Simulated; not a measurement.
A series of calculations on Ge3H7F

Part 1: Relaxation

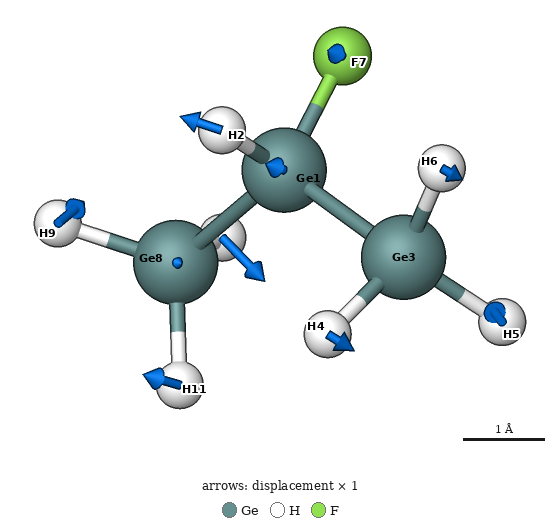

A relaxation of Ge3H7F. The starting structure is drawn; blue arrows show the displacements, at their true length. The two geometries are superimposed by the best rigid fit.

A ball-and-stick model, seen from a free direction.

The run was meant to prepare an end point of a later path (reaction) calculation, from a guessed geometry; whether the relaxed structure still is that end point isn't judged here.

These are results of RKS PBE/def2-SVP, not measurements. Settings: no spin polarisation; force threshold 0.03 eV/Å; at most 50 steps.

Question: Describe the change and its energy.

Answer: Over 13 accepted moves (14 points after the start) the energy falls by 5.74 kcal/mol. Largest force component: 0.6 eV/Å at the start, 0.0072 eV/Å at the end. The line search rejected the trial step at point 4 of the run, counted from 0. The forces were under the threshold at step 5 (counted from 0), but the run went on from there. The largest move after the best rigid fit is that of an H atom, 0.86 Å. Largest moves by element: H 0.86 Å, Ge 0.35 Å, F 0.34 Å. Some distances before and after: Ge–Ge 2.399 → 2.448 Å, Ge–H 1.549 → 1.561 Å, F–Ge 1.773 → 1.778 Å. Bond angles that change, for instance: H–Ge–Ge 86.5° → 111.2°, Ge–Ge–H 121.4° → 110.3°, Ge–Ge–Ge 124.8° → 115.8°. Among other motions, groups turn about Ge–Ge by about 30°. Cost: 17 s on 4 threads of Intel(R) Xeon(R) Platinum 8488C (Sapphire Rapids) (shared host), peak memory 0.26 GiB.

Part 2: Relaxation

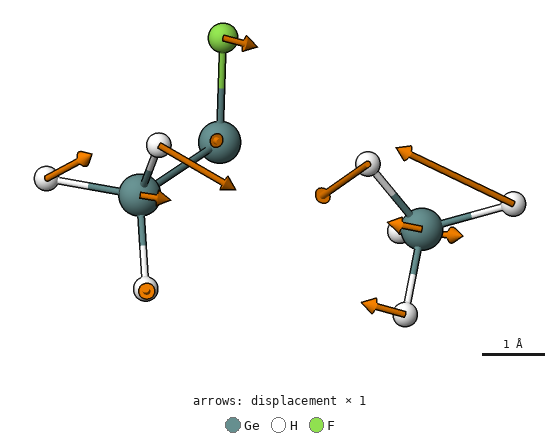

This is a relaxation of Ge$_{3}$H$_{7}$F. The starting structure is drawn; orange arrows show the displacements, at their true length. The two geometries are superimposed by the best rigid fit.

Style: ball-and-stick. Shown at a tilt.

The run was meant to prepare an end point of a later path (reaction) calculation, from a guessed geometry; whether the relaxed structure still is that end point isn't judged here.

Method: RKS PBE/def2-SVP. (no spin polarisation; force threshold 0.03 eV/Å; at most 50 steps)

Q: Atoms of which element are displaced furthest, and by how much?

A: Hydrogen: up to 2.30 Å, against 0.62 Å for fluorine.

Q: Describe the change and its energy.

A: Over 28 accepted moves (32 points after the start) the energy falls by 0.209 eV. The largest force component goes from 0.19 to 0.0091 eV/Å. The line search rejected the trial steps at points 1, 9, 22, 29 of the run, counted from 0. The atom that moves furthest after the best rigid fit is an H atom (2.30 Å). By element the largest moves are H 2.30 Å, F 0.62 Å, Ge 0.61 Å. Among the contacts that change: Ge–H 2.746 → 1.970 Å, Ge–Ge 3.604 → 3.280 Å, Ge–H 1.553 → 1.614 Å, F–Ge 1.786 → 1.796 Å. Bond angles that change, for instance: H–Ge–H 110.0° → 102.6°, Ge–Ge–H 117.9° → 114.3°, Ge–Ge–H 112.7° → 115.9°.

Limits of the set-up: the start holds two separate molecules, 2.7 Å apart at their closest, whose relative position is a soft coordinate and is computed without a dispersion correction.

Part 3: Path

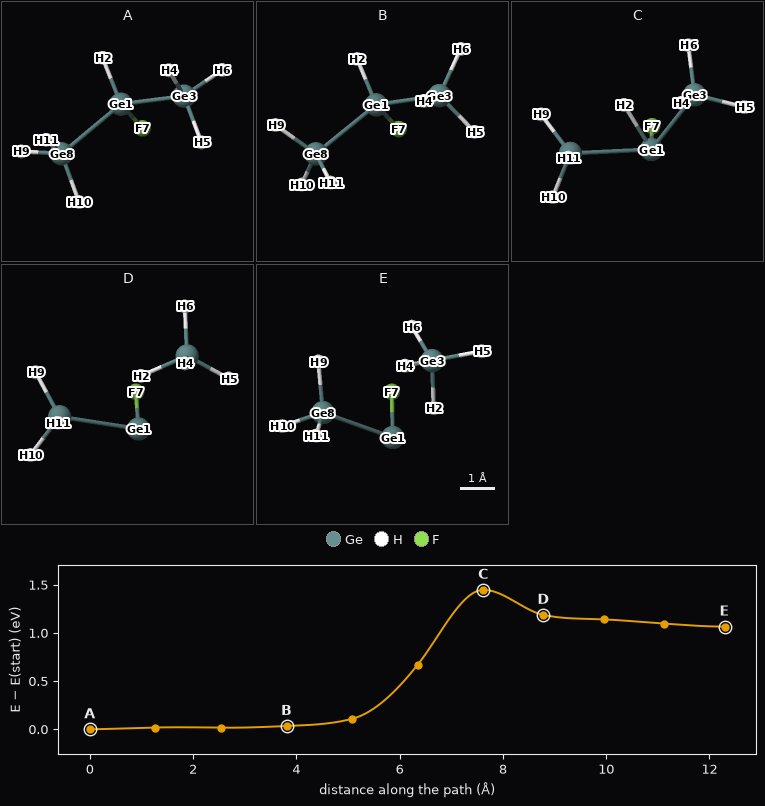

NEB run on Ge₃H₇F. Images are numbered from 0 (start) to 10 (end). Frames A to E are images 0, 3, 6, 7, 10. Style: ball-and-stick. Shown from a free direction.

Theory: RKS PBE/def2-SVP. Run with 9 movable images; climbing image; force threshold 0.03 eV/Å; iteration limit 60; starting path through a guess of the saddle point.

### Read off the barrier and say what moves.

Forward barrier 1.45 eV, backward barrier 0.38 eV, with image 6 at the top; the reaction energy is +1.07 eV. Breaking: Ge1–Ge3 (2.45 → 2.52 at the top → 3.28 Å). Forming: H2–Ge3 (3.35 → 2.23 at the top → 1.61 Å). The band converged in 27 iterations, with a climbing image at the top. At the top, the vibrational analysis gives one imaginary mode (106i cm⁻¹), as a transition state must have.
